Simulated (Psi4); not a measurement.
# GeH4O2 (SMILES [OH][GeH2][OH]): M06-2X/cc-pVDZ

Aim: the energy change on altering one bond length of GeH4O2 at M06-2X/cc-pVDZ, from 2 runs. 

The results are computed with Psi4 1.11.

## Step 1: Starting point

GeH4O2: 7 atoms, total charge 0, spin state singlet. SMILES: `[OH][GeH2][OH]`. Geometry: relaxed at PBE0-D4/def2-TZVP. This is one conformer, not always the lowest.

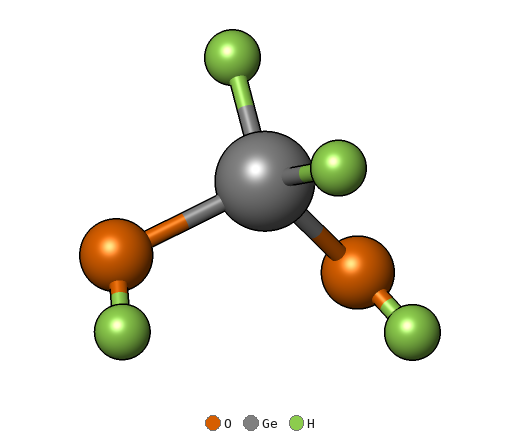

The structure, seen from a chosen angle (oxygen orange, germanium grey, hydrogen green).

## Step 2: A single-point energy at M06-2X/cc-pVDZ

input.json reads:

```json
{
 "schema_name": "qcschema_input",
 "schema_version": 1,
 "molecule": {
  "schema_name": "qcschema_molecule",
  "schema_version": 2,
  "symbols": ["O", "Ge", "O", "H", "H", "H", "H"],
  "geometry": [-2.81814857, -0.78612607, -0.32862337, 0.04440856, 0.71242675, 0.57693339, 2.54621698, -1.5097022, 0.75702429, -3.08951324, -0.79122833, -2.12046168, 0.68672647, 2.75994501, -1.39669658, -0.32597776, 1.63102262, 3.2830212, 3.07193879, -2.1452171, -0.85755772],
  "molecular_charge": 0,
  "molecular_multiplicity": 1,
  "fix_symmetry": "c1",
  "fix_com": true,
  "fix_orientation": true
 },
 "driver": "energy",
 "model": {
  "method": "m06-2x",
  "basis": "cc-pVDZ"
 },
 "keywords": {
  "reference": "rks",
  "puream": true,
  "e_convergence": 1e-09,
  "d_convergence": 1e-08,
  "scf_type": "pk",
  "dft_radial_points": 99,
  "dft_spherical_points": 590,
  "scf_properties": ["DIPOLE", "QUADRUPOLE", "MAYER_INDICES"]
 }
}
```

On the command line:

```console
$ psi4 --qcschema input.json -n 1 --memory 2200MB
```

stdout:

```text
[...]
  Running in c1 symmetry.
[...]
  Nuclear repulsion =  219.679499598505060
[...]
  Multiplicity = 1
[...]
  Nalpha       = 26
  Nbeta        = 26
[...]
    Number of basis functions: 75
[...]
   @RKS iter   1: -2229.20940892677208   -3.53311e+00   1.52404e-02 ADIIS/DIIS
[...]
   @RKS iter  11: -2229.81320450704334   -1.31877e-11   6.61468e-09 DIIS
[...]
    Orbital Energies [Eh]
    ---------------------
    Doubly Occupied:
       1A   -401.079000     2A    -50.592803     3A    -45.118461
       4A    -45.118337     5A    -45.118155     6A    -19.627806
       7A    -19.626850     8A     -6.551877     9A     -4.714285
      10A     -4.713624    11A     -4.712138    12A     -1.451484
      13A     -1.448801    14A     -1.444543    15A     -1.442628
      16A     -1.442444    17A     -1.107092    18A     -1.088308
      19A     -0.643554    20A     -0.556861    21A     -0.518175
      22A     -0.447565    23A     -0.419832    24A     -0.405479
      25A     -0.376540    26A     -0.368978
[...]
  @RKS Final Energy: -2229.81320450704334
   => Energetics <=
    Nuclear Repulsion Energy =            219.6794995985050605
    One-Electron Energy =               -3541.9153334432603515
    Two-Electron Energy =                1138.7029601653703139
    DFT Exchange-Correlation Energy =     -46.2803308276588723
    Empirical Dispersion Energy =           0.0000000000000000
    VV10 Nonlocal Energy =                  0.0000000000000000
    Total Energy =                      -2229.8132045070437925
[...]
 Multipole Moments:
 ------------------------------------------------------------------------------------
     Multipole            Electronic (a.u.)      Nuclear  (a.u.)        Total (a.u.)
 ------------------------------------------------------------------------------------
 L = 1.  Multiply by 2.5417464519 to convert [e a0] to [Debye]
 Dipole X            :          0.5419089           -0.4112045            0.1307043
 Dipole Y            :         -5.5393855            5.8855520            0.3461665
 Dipole Z            :        -21.7805139           20.7973811           -0.9831328
 Magnitude           :                                                    1.0504594
 L = 2.  Multiply by 1.3450342976 to convert [e a0^2] to [Debye ang]
 Quadrupole XX       :       -159.1758096          135.0243208          -24.1514888
 Quadrupole XY       :         14.1180122          -14.7982785           -0.6802663
[...]
```

The result, in JSON:

```text
{
 "driver": "energy",
 "model": {
  "method": "m06-2x",
  "basis": "cc-pVDZ"
 },
 "success": true,
 "return_result": -2229.8132045070433,
 "properties": {
  "calcinfo_nbasis": 75,
  "calcinfo_nmo": 75,
  "calcinfo_nalpha": 26,
  "calcinfo_nbeta": 26,
  "calcinfo_natom": 7,
  "nuclear_repulsion_energy": 219.67949959850506,
  "return_energy": -2229.8132045070433,
  "scf_one_electron_energy": -3541.9153334432604,
  "scf_two_electron_energy": 1138.7029601653703,
  "scf_xc_energy": -46.28033082765887,
  "scf_dipole_moment": [0.13070431024440632, 0.34616651819236033, -0.9831328072660668],
  "scf_total_energy": -2229.8132045070433,
  "scf_iterations": 11
 }
}
```

It took 42 s on 1 thread of AMD EPYC 7R43 (Zen 3), shared host; peak memory 1.4 GiB.

## Step 3: The distorted shape at the same level

geh4o2.in reads:

```
memory 2.2 GB

molecule m {
  0 1
  O     -1.376424    -0.413840     0.584632
  Ge     0.138376     0.379160     1.063832
  O      1.462276    -0.796740     1.159132
  H     -1.634900    -0.418700    -1.122100
  H      0.478276     1.462660     0.019432
  H     -0.057624     0.865260     2.495832
  H      1.740476    -1.133040     0.304732
  symmetry c1
  no_reorient
  no_com
}

set basis cc-pVDZ
set puream true
set e_convergence 1e-09
set d_convergence 1e-08
set scf_type pk
set dft_radial_points 99
set dft_spherical_points 590

E = energy('m06-2x')
```

On the command line:

```console
$ psi4 -i geh4o2.in -o geh4o2.out -n 1
```

geh4o2.out:

```text
[...]
  Running in c1 symmetry.
[...]
  Nuclear repulsion =  216.014853687931975
[...]
  Multiplicity = 1
[...]
  Nalpha       = 26
  Nbeta        = 26
[...]
    Number of basis functions: 75
[...]
   @RKS iter   1: -2228.93691674508136   -3.58098e+00   1.57552e-02 ADIIS/DIIS
[...]
   @RKS iter  14: -2229.66272564331803   -2.09184e-11   7.05314e-09 DIIS
[...]
    Orbital Energies [Eh]
    ---------------------
    Doubly Occupied:
       1A   -401.075154     2A    -50.589085     3A    -45.114714
       4A    -45.114574     5A    -45.114439     6A    -19.662446
       7A    -19.623953     8A     -6.548222     9A     -4.710602
      10A     -4.709927    11A     -4.708484    12A     -1.447761
      13A     -1.445095    14A     -1.440873    15A     -1.438901
      16A     -1.438765    17A     -1.096146    18A     -1.035427
      19A     -0.622835    20A     -0.525719    21A     -0.457103
      22A     -0.441656    23A     -0.408693    24A     -0.389341
      25A     -0.366888    26A     -0.360133
[...]
  @RKS Final Energy: -2229.66272564331803
   => Energetics <=
    Nuclear Repulsion Energy =            216.0148536879319749
    One-Electron Energy =               -3534.8629005223078821
    Two-Electron Energy =                1135.3809080517728489
    DFT Exchange-Correlation Energy =     -46.1955868607152382
    Empirical Dispersion Energy =           0.0000000000000000
    VV10 Nonlocal Energy =                  0.0000000000000000
    Total Energy =                      -2229.6627256433180264
[...]
 Multipole Moments:
 ------------------------------------------------------------------------------------
     Multipole            Electronic (a.u.)      Nuclear  (a.u.)        Total (a.u.)
 ------------------------------------------------------------------------------------
 L = 1.  Multiply by 2.5417464519 to convert [e a0] to [Debye]
 Dipole X            :        -10.5614915           10.6600887            0.0985972
 Dipole Y            :         -5.7430713            6.0937242            0.3506529
 Dipole Z            :        -95.0203696           93.9016855           -1.1186841
 Magnitude           :                                                    1.1764918
[...]
```

Wall time 46 s (1 thread of AMD EPYC 7R43 (Zen 3), shared host); peak memory 1.4 GiB.

## Step 4: What came out

At M06-2X/cc-pVDZ:

| quantity | value |
| --- | --- |
| first shape: total energy | -2229.81320 Eh |
| first shape: dipole moment | 2.67 D |
| first shape: HOMO energy | -10.04 eV |
| first shape: LUMO energy | 1.70 eV |
| first shape: HOMO–LUMO gap | 11.74 eV |
| distorted shape: total energy | -2229.66273 Eh |
| distorted shape: dipole moment | 2.99 D |
| distorted shape: HOMO energy | -9.80 eV |
| distorted shape: LUMO energy | -2.55 eV |
| distorted shape: HOMO–LUMO gap | 7.25 eV |
| energy change with the O1–H4 bond stretched from 0.959 to 1.726 Å | 4.095 eV |

What this shows: With the O1–H4 bond stretched from 0.959 to 1.726 Å the energy rises by 4.09 eV (395 kJ/mol). The first shape isn't relaxed at this level, so the change isn't measured from a minimum. A restricted reference can't describe the breaking bond well at this length. With no_com the log's rotational constants are taken about the origin, not the centre of mass, so they aren't the molecule's.
